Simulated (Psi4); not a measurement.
Interaction calculation of B$_{2}$N$_{2}$H$_{8}$ (part 1 of 2)

- system: B$_{2}$N$_{2}$H$_{8}$, SMILES BN.BN
- method: SSAPT0/jun-cc-pVDZ, RHF (Psi4 1.11)

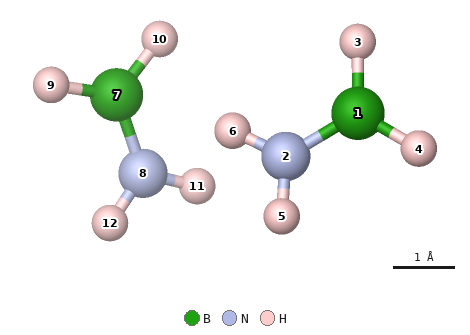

**Figure 1.** The structure (ball-and-stick view, seen at a tilt; atoms are numbered from 1 in the order of the input). Bond lengths as drawn: B–H 1.20 Å, B–N 1.38 Å and H–N 1.01 Å.

Input (job.dat)
```
memory 1.6 GB

molecule geom {
  0 1
  B     -0.135220    -0.668970    -0.017930
  N      0.139080     0.688030     0.018470
  H      0.218780    -1.357370     0.895170
  H     -0.719020    -1.118070    -0.961530
  H     -0.128620     1.324330    -0.713130
  H      0.624980     1.132030     0.778970
  --
  0 1
  B      2.690880     2.151430     1.940090
  N      2.701520     2.494270     0.598320
  H      2.460030     2.998530     2.753780
  H      2.912910     1.017030     2.251140
  H      2.887710     1.834470    -0.137740
  H      2.523730     3.426830     0.266190
  symmetry c1
  no_reorient
  no_com
}

set basis jun-cc-pVDZ
set reference rhf
set scf_type df
set freeze_core true

energy("ssapt0")
print_variables()
```

Run on 1 thread of Intel Xeon @ 2.80GHz (Skylake/Cascade Lake), 24 GiB of memory available, shared host.

Command:
```bash
psi4 -n 1 job.dat job.out
```

Output
```
Psi4 1.11 release

   => Loading Basis Set <=

    Name: JUN-CC-PVDZ
    Role: ORBITAL
    Keyword: BASIS

   => Loading Basis Set <=

    Name: JUN-CC-PVDZ
    Role: ORBITAL
    Keyword: BASIS

  //>>>>>>>>>>>>>>>>>>>>>>>>>>>>>>>>>>>//
  //              Dimer HF             //
  //<<<<<<<<<<<<<<<<<<<<<<<<<<<<<<<<<<<//

   => Loading Basis Set <=

    Name: JUN-CC-PVDZ
    Role: ORBITAL
    Keyword: BASIS

         ---------------------------------------------------------
                                   SCF
                              RHF Reference
                        1 Threads,   1525 MiB Core
         ---------------------------------------------------------

  ==> Geometry <==

    Molecular point group: c1
    Full point group: C1

    Geometry (in Angstrom), charge = 0, multiplicity = 1:

       Center              X                  Y                   Z               Mass
    ------------   -----------------  -----------------  -----------------  -----------------
         B           -0.135220000000    -0.668970000000    -0.017930000000    11.009305360000
         N            0.139080000000     0.688030000000     0.018470000000    14.003074004430
         H            0.218780000000    -1.357370000000     0.895170000000     1.007825032230
         H           -0.719020000000    -1.118070000000    -0.961530000000     1.007825032230
         H           -0.128620000000     1.324330000000    -0.713130000000     1.007825032230
         H            0.624980000000     1.132030000000     0.778970000000     1.007825032230
         B            2.690880000000     2.151430000000     1.940090000000    11.009305360000
         N            2.701520000000     2.494270000000     0.598320000000    14.003074004430
         H            2.460030000000     2.998530000000     2.753780000000     1.007825032230
         H            2.912910000000     1.017030000000     2.251140000000     1.007825032230
         H            2.887710000000     1.834470000000    -0.137740000000     1.007825032230
         H            2.523730000000     3.426830000000     0.266190000000     1.007825032230

  Running in c1 symmetry.

  Rotational constants: A =      0.54827  B =      0.03897  C =      0.03755 [cm^-1]
  Rotational constants: A =  16436.74229  B =   1168.37990  C =   1125.59022 [MHz]
  Nuclear repulsion =  100.874131404653284

  Charge       = 0
  Multiplicity = 1
  Electrons    = 32
  Nalpha       = 16
  Nbeta        = 16

  ==> Algorithm <==

  SCF Algorithm Type is DF.
  DIIS enabled.
  MOM disabled.
  Fractional occupation disabled.
  Guess Type is SAD.
  Energy threshold   = 1.00e-08
  Density threshold  = 1.00e-08
  Integral threshold = 1.00e-12

  ==> Primary Basis <==

  Basis Set: JUN-CC-PVDZ
    Blend: JUN-CC-PVDZ
    Number of shells: 56
    Number of basis functions: 112
    Number of Cartesian functions: 116
    Spherical Harmonics?: true
    Max angular momentum: 2

   => Loading Basis Set <=

    Name: (JUN-CC-PVDZ AUX)
    Role: JKFIT
    Keyword: DF_BASIS_SCF

  ==> Integral Setup <==

  DFHelper Memory: AOs need 0.050 GiB; user supplied 1.118 GiB.
  SCF_SUBTYPE=INCORE selected. In-core MEM_DF algorithm will be used.
  Using in-core AOs.

  ==> MemDFJK: Density-Fitted J/K Matrices <==

    J tasked:                   Yes
    K tasked:                   Yes
    wK tasked:                   No
    Memory [MiB]:              1144
    Algorithm:                 Core
    Schwarz Cutoff:           1E-12
    Mask sparsity (%):       1.5466
    Fitting Condition:        1E-10

   => Auxiliary Basis Set <=

  Basis Set: (JUN-CC-PVDZ AUX)
    Blend: JUN-CC-PVDZ-JKFIT
    Number of shells: 180
    Number of basis functions: 500
    Number of Cartesian functions: 564
    Spherical Harmonics?: true
    Max angular momentum: 3

  Minimum eigenvalue in the overlap matrix is 1.9238033297E-03.
  Reciprocal condition number of the overlap matrix is 2.4547953785E-04.
    Using symmetric orthogonalization.

  ==> Pre-Iterations <==

  SCF Guess: Superposition of Atomic Densities via on-the-fly atomic UHF (no occupation information).

   -------------------------
    Irrep   Nso     Nmo
   -------------------------
     A        112     112
   -------------------------
    Total     112     112
   -------------------------

  ==> Iterations <==

                           Total Energy        Delta E     RMS |[F,P]|

   @DF-RHF iter SAD:  -161.46568959908109   -1.61466e+02   0.00000e+00
   @DF-RHF iter   1:  -162.84064847723312   -1.37496e+00   5.10837e-03 DIIS/ADIIS
   @DF-RHF iter   2:  -162.96411646926751   -1.23468e-01   2.60843e-03 DIIS/ADIIS
   @DF-RHF iter   3:  -163.00063866467718   -3.65222e-02   3.87076e-04 DIIS/ADIIS
   @DF-RHF iter   4:  -163.00190872185860   -1.27006e-03   8.45395e-05 DIIS
   @DF-RHF iter   5:  -163.00197854061588   -6.98188e-05   1.41742e-05 DIIS
   @DF-RHF iter   6:  -163.00198180192595   -3.26131e-06   3.68095e-06 DIIS
   @DF-RHF iter   7:  -163.00198203576085   -2.33835e-07   1.31223e-06 DIIS
   @DF-RHF iter   8:  -163.00198205824969   -2.24888e-08   4.75940e-07 DIIS
   @DF-RHF iter   9:  -163.00198206170663   -3.45693e-09   7.80562e-08 DIIS
   @DF-RHF iter  10:  -163.00198206181341   -1.06780e-10   1.62704e-08 DIIS
   @DF-RHF iter  11:  -163.00198206181756   -4.14957e-12   3.31696e-09 DIIS
  Energy and wave function converged.

  ==> Post-Iterations <==

    Orbital Energies [Eh]
    ---------------------

    Doubly Occupied:

       1A    -15.574632     2A    -15.560961     3A     -7.600899
       4A     -7.589215     5A     -1.175863     6A     -1.160111
       7A     -0.730290     8A     -0.717173     9A     -0.696067
      10A     -0.681405    11A     -0.562183    12A     -0.550955
      13A     -0.470217    14A     -0.461814    15A     -0.450001
      16A     -0.430929

    Virtual:

      17A      0.042670    18A      0.051655    19A      0.056190
      20A      0.064834    21A      0.067910    22A      0.068372
      23A      0.075623    24A      0.121566    25A      0.137263
      26A      0.149537    27A      0.162731    28A      0.177951
      29A      0.191034    30A      0.207729    31A      0.223464
      32A      0.226245    33A      0.255302    34A      0.266678
      35A      0.285318    36A      0.299057    37A      0.314629
      38A      0.340570    39A      0.355775    40A      0.374505
      41A      0.386912    42A      0.401230    43A      0.438035
      44A      0.450157    45A      0.506837    46A      0.565834
      47A      0.608675    48A      0.623230    49A      0.684742
      50A      0.712715    51A      0.773650    52A      0.801259
      53A      0.821679    54A      0.826584    55A      0.855895
      56A      0.881995    57A      0.889052    58A      0.930836
      59A      1.000394    60A      1.016181    61A      1.018405
      62A      1.032688    63A      1.056930    64A      1.070012
      65A      1.083280    66A      1.114625    67A      1.152123
      68A      1.220358    69A      1.324531    70A      1.330335
      71A      1.360119    72A      1.374955    73A      1.396768
      74A      1.437036    75A      1.462727    76A      1.479798
      77A      1.496101    78A      1.539618    79A      1.634035
      80A      1.666693    81A      1.809296    82A      1.836054
      83A      1.879491    84A      1.888327    85A      1.900504
      86A      1.940503    87A      1.958300    88A      1.981503
      89A      2.063002    90A      2.115887    91A      2.128133
      92A      2.168607    93A      2.271226    94A      2.283753
      95A      2.414497    96A      2.430102    97A      2.504498
      98A      2.513582    99A      2.542103   100A      2.557753
     101A      2.626038   102A      2.657041   103A      2.719774
     104A      2.725701   105A      2.766977   106A      2.794897
     107A      2.972371   108A      3.007895   109A      3.234450
     110A      3.266203   111A      3.447625   112A      3.463748

    Final Occupation by Irrep:
              A
    DOCC [    16 ]
    NA   [    16 ]
    NB   [    16 ]

  @DF-RHF Final Energy:  -163.00198206181756

   => Energetics <=

    Nuclear Repulsion Energy =            100.8741314046532835
    One-Electron Energy =                -418.9267993560506511
    Two-Electron Energy =                 155.0506858895798246
    Total Energy =                       -163.0019820618175572

Computation Completed

Properties will be evaluated at   0.000000,   0.000000,   0.000000 [a0]

Properties computed using the SCF density matrix

 Multipole Moments:

 ------------------------------------------------------------------------------------
     Multipole            Electronic (a.u.)      Nuclear  (a.u.)        Total (a.u.)
 ------------------------------------------------------------------------------------

 L = 1.  Multiply by 2.5417464519 to convert [e a0] to [Debye]
 Dipole X            :        -81.8874182           82.0953721            0.2079539
 Dipole Y            :        -72.7435501           73.5976138            0.8540638
 Dipole Z            :        -36.6280534           36.0204098           -0.6076436
 Magnitude           :                                                    1.0685974

 ------------------------------------------------------------------------------------

	total time  =          1 seconds =       0.02 minutes

  //>>>>>>>>>>>>>>>>>>>>>>>>>>>>>>>>>>>//
  //            Monomer A HF           //
  //<<<<<<<<<<<<<<<<<<<<<<<<<<<<<<<<<<<//

  ==> Geometry <==

    Molecular point group: c1
    Full point group: C1

    Geometry (in Angstrom), charge = 0, multiplicity = 1:

       Center              X                  Y                   Z               Mass
    ------------   -----------------  -----------------  -----------------  -----------------
         B           -0.135220000000    -0.668970000000    -0.017930000000    11.009305360000
         N            0.139080000000     0.688030000000     0.018470000000    14.003074004430
         H            0.218780000000    -1.357370000000     0.895170000000     1.007825032230
         H           -0.719020000000    -1.118070000000    -0.961530000000     1.007825032230
         H           -0.128620000000     1.324330000000    -0.713130000000     1.007825032230
         H            0.624980000000     1.132030000000     0.778970000000     1.007825032230
      Gh(B)           2.690880000000     2.151430000000     1.940090000000    11.009305360000
      Gh(N)           2.701520000000     2.494270000000     0.598320000000    14.003074004430
      Gh(H)           2.460030000000     2.998530000000     2.753780000000     1.007825032230
      Gh(H)           2.912910000000     1.017030000000     2.251140000000     1.007825032230
      Gh(H)           2.887710000000     1.834470000000    -0.137740000000     1.007825032230
      Gh(H)           2.523730000000     3.426830000000     0.266190000000     1.007825032230

  Running in c1 symmetry.

  Rotational constants: A =      0.54827  B =      0.03897  C =      0.03755 [cm^-1]
  Rotational constants: A =  16436.74229  B =   1168.37990  C =   1125.59022 [MHz]
  Nuclear repulsion =   32.316093047941223

  Charge       = 0
  Multiplicity = 1
  Electrons    = 16
  Nalpha       = 8
  Nbeta        = 8

  ==> Iterations <==

                           Total Energy        Delta E     RMS |[F,P]|

   @DF-RHF iter SAD:   -80.68619465401623   -8.06862e+01   0.00000e+00
   @DF-RHF iter   1:   -81.41896396564350   -7.32769e-01   3.68430e-03 DIIS/ADIIS
   @DF-RHF iter   2:   -81.48218269395474   -6.32187e-02   1.92550e-03 DIIS/ADIIS
   @DF-RHF iter   3:   -81.50209535362950   -1.99127e-02   2.66315e-04 DIIS/ADIIS
   @DF-RHF iter   4:   -81.50270877419331   -6.13421e-04   5.91174e-05 DIIS
   @DF-RHF iter   5:   -81.50274253508238   -3.37609e-05   9.35923e-06 DIIS
   @DF-RHF iter   6:   -81.50274383692212   -1.30184e-06   2.07912e-06 DIIS
   @DF-RHF iter   7:   -81.50274391518178   -7.82597e-08   5.09263e-07 DIIS
   @DF-RHF iter   8:   -81.50274392058026   -5.39848e-09   9.85589e-08 DIIS
   @DF-RHF iter   9:   -81.50274392075929   -1.79028e-10   1.53638e-08 DIIS
   @DF-RHF iter  10:   -81.50274392076307   -3.78009e-12   2.03733e-09 DIIS
  Energy and wave function converged.

  ==> Post-Iterations <==

    Final Occupation by Irrep:
              A
    DOCC [     8 ]
    NA   [     8 ]
    NB   [     8 ]

  @DF-RHF Final Energy:   -81.50274392076307

   => Energetics <=

    Nuclear Repulsion Energy =             32.3160930479412229
    One-Electron Energy =                -173.2757664506210915
    Two-Electron Energy =                  59.4569294819168093
    Total Energy =                        -81.5027439207630664

Computation Completed

Properties will be evaluated at   0.000000,   0.000000,   0.000000 [a0]

Properties computed using the SCF density matrix

 Multipole Moments:

 ------------------------------------------------------------------------------------
     Multipole            Electronic (a.u.)      Nuclear  (a.u.)        Total (a.u.)
 ------------------------------------------------------------------------------------

 L = 1.  Multiply by 2.5417464519 to convert [e a0] to [Debye]
 Dipole X            :         -0.4212457            0.5547858            0.1335401
 Dipole Y            :         -2.0803762            2.7444115            0.6640352
 Dipole Z            :         -0.0565700            0.0739261            0.0173561
 Magnitude           :                                                    0.6775522

 ------------------------------------------------------------------------------------

	total time  =          1 seconds =       0.02 minutes

  //>>>>>>>>>>>>>>>>>>>>>>>>>>>>>>>>>>>//
  //            Monomer B HF           //
  //<<<<<<<<<<<<<<<<<<<<<<<<<<<<<<<<<<<//

  ==> Geometry <==

    Molecular point group: c1
    Full point group: C1

    Geometry (in Angstrom), charge = 0, multiplicity = 1:
```

The Psi4 run behind this (12 atoms in its input) took 5.7 s on one thread of Intel Xeon at 2.8 GHz (Skylake/Cascade Lake). The machine was shared with other jobs, which can slow a run.
